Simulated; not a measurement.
Atomic calculation, with input and output: Mc

Atomic moscovium (Mc) in the configuration [Rn] 5f14 6d10 7s1 7p4. Computed at this level: scalar-relativistic Kohn-Sham, BLYP, spin-unpolarised, spherical densities, finite nucleus (the in-house radial solver).

### Input
```
Z 115
configuration [Rn] 5f14 6d10 7s1 7p4 6f0 7d0
relativity scalar-relativistic
functional b88,lyp
spin unpolarised
nucleus finite rms 6.1036 fm
c 137.035999084
```

Energies in input and log are in hartree, lengths in bohr (the nuclear radius in fm).

Launched within a batch (the task file carries these settings):
```bash
python <driver script> task.json out
```

### The program's output
```
1s      1   2.0000       -7602.31466851
2s      1   2.0000       -1569.19191380
2p      1   6.0000       -1154.82663697
3s      1   2.0000        -423.59081431
3p      1   6.0000        -313.49703728
3d      1  10.0000        -250.42569566
4s      1   2.0000        -122.86993120
4p      1   6.0000         -87.29967159
4d      1  10.0000         -63.33968876
4f      1  14.0000         -41.60694911
5s      1   2.0000         -32.93904419
5p      1   6.0000         -21.01234151
5d      1  10.0000         -12.19086100
5f      1  14.0000          -4.18653113
6s      1   2.0000          -6.56148076
6p      1   6.0000          -3.22990784
6d      1  10.0000          -0.86307701
7s      1   1.0000          -0.72644496
7p      1   4.0000          -0.17915969
6f      1   0.0000           0.00022866
7d      1   0.0000           0.00013105
Etot -50427.75329547727
Ekin 68433.93271943918
Encl -135884.88157469762
Eh 17743.333294099386
Exc -720.1377343182196
err 2.0335093224145382e-08
it 14
```

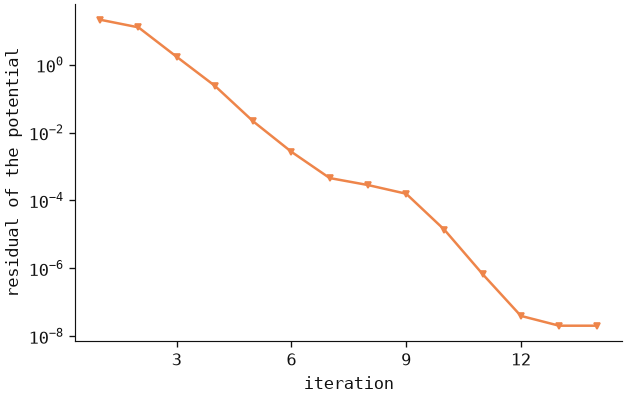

*Convergence: residual of the potential against the iteration.*

The residual falls almost steadily, with no more than small rises or pauses. It goes from 21 to 2.0×10⁻⁸ in 14 steps.

### Orbitals

| orbital | occupation | energy (eV) | ⟨r⟩ (bohr) | outer maximum (bohr) |
| --- | --- | --- | --- | --- |
| 1s | 2 | −206869.5 | 0.009300 | 0.00488 |
| 2s | 2 | −42699.9 | 0.03910 | 0.0325 |
| 2p | 6 | −31424.4 | 0.04012 | 0.0307 |
| 3s | 2 | −11526.5 | 0.1025 | 0.0946 |
| 3p | 6 | −8530.7 | 0.1131 | 0.104 |
| 3d | 10 | −6814.4 | 0.1048 | 0.0866 |
| 4s | 2 | −3343.5 | 0.2186 | 0.210 |
| 4p | 6 | −2375.5 | 0.2478 | 0.238 |
| 4d | 10 | −1723.6 | 0.2562 | 0.241 |
| 4f | 14 | −1132.2 | 0.2425 | 0.202 |
| 5s | 2 | −896.317 | 0.4292 | 0.417 |
| 5p | 6 | −571.775 | 0.5004 | 0.482 |
| 5d | 10 | −331.730 | 0.5623 | 0.529 |
| 6s | 2 | −178.547 | 0.8614 | 0.817 |
| 5f | 14 | −113.921 | 0.6557 | 0.577 |
| 6p | 6 | −87.890 | 1.076 | 0.994 |
| 6d | 10 | −23.486 | 1.459 | 1.25 |
| 7s | 1 | −19.768 | 2.029 | 1.80 |
| 7p | 4 | −4.875 | 3.158 | 2.58 |

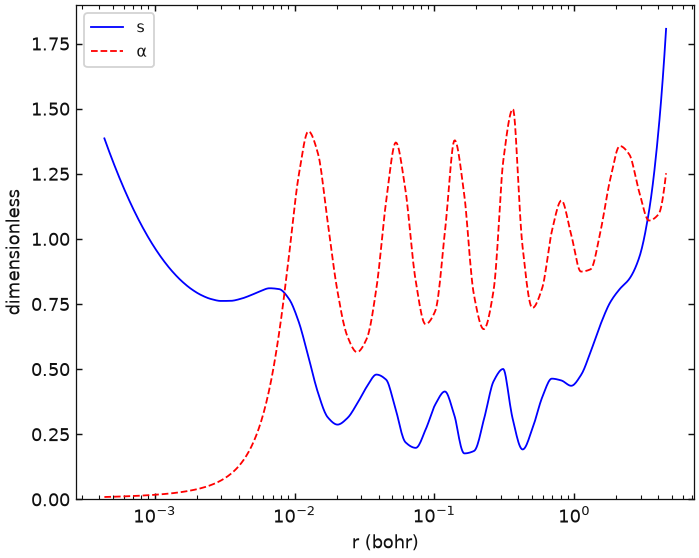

*The reduced density gradient s and the kinetic indicator α = (τ − τW)/τunif, the ingredients of GGAs and meta-GGAs.*

s starts near 1.39 at the inner end, has maxima between the shells at r = 0.0066 bohr (0.81), 0.039 bohr (0.48), 0.12 bohr (0.41), 0.31 bohr (0.50) and 0.69 bohr (0.46), and grows in the tail, to 1.8 at 4.5 bohr. α peaks at r = 0.013 bohr (1.4), 0.053 bohr (1.4), 0.14 bohr (1.4), 0.36 bohr (1.5), 0.82 bohr (1.1) and 2.1 bohr (1.4), where shells overlap, and is small where one s orbital dominates. In the tail α rises again, to 1.3 at the end, as it does where the highest occupied level has l > 0.

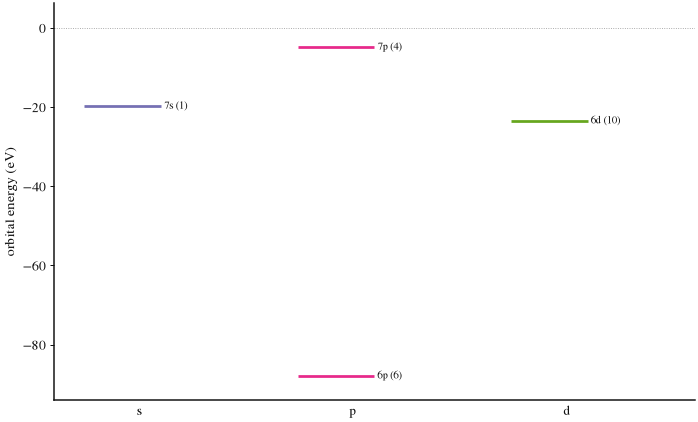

*The outer levels are drawn (occupations in brackets).*

The highest occupied level is 7p at −4.88 eV. From the top down the occupied levels run 7p (−4.88 eV), 7s (−19.8 eV), 6d (−23.5 eV), 6p (−87.9 eV).

### Results in brief

```
                       quantity                      value
                        outcome                  converged
                   total energy        −50427.7533 hartree
                 kinetic energy         68433.9327 hartree
        electron–nucleus energy       −135884.8816 hartree
                 Hartree energy         17743.3333 hartree
    exchange–correlation energy        −720.137734 hartree
radius at density 0.001 e/bohr³                  5.02 bohr
                 SCF iterations                         14
                       hardware  1 CPU thread, shared host
```

The run behind this took 0.2 s (wall time) on one thread (processor not recorded).
